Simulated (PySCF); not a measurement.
```xyz
13
charge 0, multiplicity 1
C    -2.0865   -0.1537   -0.1228
C    -0.6688    0.3916   -0.0846
As    0.5315   -0.5170   -1.3700
C     2.2321    0.2009   -0.6850
H    -2.5243   -0.0763   -1.1306
H    -2.1188   -1.2158    0.1688
H    -2.7462    0.3963    0.5672
H    -0.2377    0.3153    0.9261
H    -0.6553    1.4591   -0.3602
H     0.5983   -1.8276   -0.5835
H     2.3250    1.2489   -1.0058
H     2.2911    0.1546    0.4115
H     3.0704   -0.3642   -1.1177
```

What structure does this define?

It has 13 atoms: 3 carbon, 9 hydrogen and 1 arsenic (C₃H₉As). As SMILES it reads `CC[AsH]C`. It has no ring. The point group is C1. Coordination: 3 C tetrahedral; 1 As trigonal pyramidal.

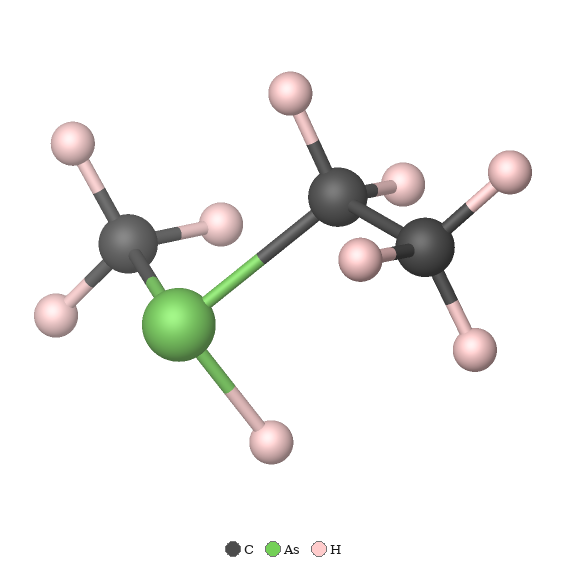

The picture comes from a calculation with PySCF.

Run time: the PySCF run behind this (13 atoms in its input) took 23 s (wall time) on one thread of Arm Neoverse V2, with a peak memory of 0.56 GiB. The host was shared with other jobs, which can slow a run.
